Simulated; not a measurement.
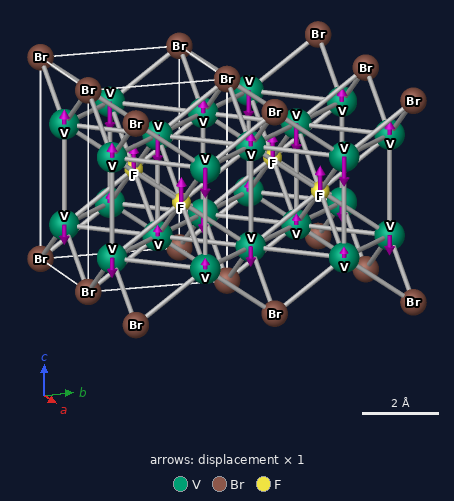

This is a relaxation of solid V4BrF (a generated structure, set up in P4/mmm) (coarse preliminary run). The starting structure is drawn; purple arrows show the displacements (the part carried along by the change of the cell is left out), at their true length.

The picture is a ball-and-stick view of the cell of the calculation, repeated 2 × 2 × 1 with one cell outlined, seen slightly off an axis.

All numbers below come from DFT PBE, scalar-relativistic, plane waves, PAW.

The input:
```yaml
crystal:
  lattice:
    - [3.88643329, 0.0, 0.0]
    - [0.0, 3.88643329, 0.0]
    - [0.0, 0.0, 5.49624667]
  atoms:
    - { symbol: V, position: [0.5, 0.0, 0.25], spin: -2.0 }
    - { symbol: V, position: [0.0, 0.5, 0.75], spin: 2.0 }
    - { symbol: V, position: [0.5, 0.0, 0.75], spin: -2.0 }
    - { symbol: V, position: [0.0, 0.5, 0.25], spin: -2.0 }
    - { symbol: Br, position: [0.0, 0.0, 0.0] }
    - { symbol: F, position: [0.5, 0.5, 0.5] }
basis:
  ecutwfc: 420
kpoints:
  mp_grid: { grid: [4, 4, 4] }
hamiltonian:
  xc: pbe
scf:
  occupations: { method: gaussian, width: 0.1 }
  lower_state_search: "off"
output:
  forces: true
  stress: true
  eigenvalues: true
  populations: true
magnetization:
  spin_polarized: true
relax:
  adjacent_minimum: "off"
  f_tol: 0.04
  max_steps: 70
  cell: { stress_tol: 0.4 }
```

Command:
```bash
dft run input.yaml --threads 1 --pin off --max-ram 2560MiB --backend cpu --events-out ev --progress --plain --runs-dir out
```

> Describe the change and its energy.

Over 29 accepted moves (36 points after the start) the energy falls by 3.072 eV per cell of the calculation. The largest force component goes from 0.78 to 0.022 eV/Å. Pressure: 13.05 GPa at the start and −0.05 GPa at the end. The line search rejected the trial steps at points 16, 21, 24, 31 of the run, counted from 0. The SCF was repeated 3 times at an unchanged geometry on a basis and grid sized afresh for the cell, which shifted the energy by 0.329 eV per cell of the calculation at most. The largest move relative to the cell is that of V2, 0.82 Å along −c. Largest moves by element: V 0.82 Å, F 0.69 Å, Br 0.02 Å. The volume changes by +5.4 %, with a 3.886 → 4.282 Å (+10.2 %), b 3.886 → 2.809 Å (−27.7 %), c 5.496 → 7.273 Å (+32.3 %). Near-neighbour distances that change, for instance: V2–V4 2.748 → 4.766 Å, V1–V3 2.748 → 4.604 Å, V1–V1 3.886 → 2.809 Å, Br5–Br5 3.886 → 2.809 Å. Among the angles between lasting bonds that change: V2–F6–V2 109.5° → 163.6°, V3–F6–V3 109.5° → 84.6°, V2–F6–V3 70.5° → 83.9°. The space group (tolerance 0.01 Å) goes from P4/mmm (No. 123) to Pmm2 (No. 25). The program noted that the starting moments weren't kept. The run may lie on a higher electronic state than the lowest, so the end point isn't shown to be the ground-state structure. The run took 24 min on 1 thread of Intel(R) Xeon(R) Processor @ 2.70GHz (shared host), peak memory 0.48 GiB.

Limits of the set-up: the k-point mesh may be coarse for a cell with partly filled bands.
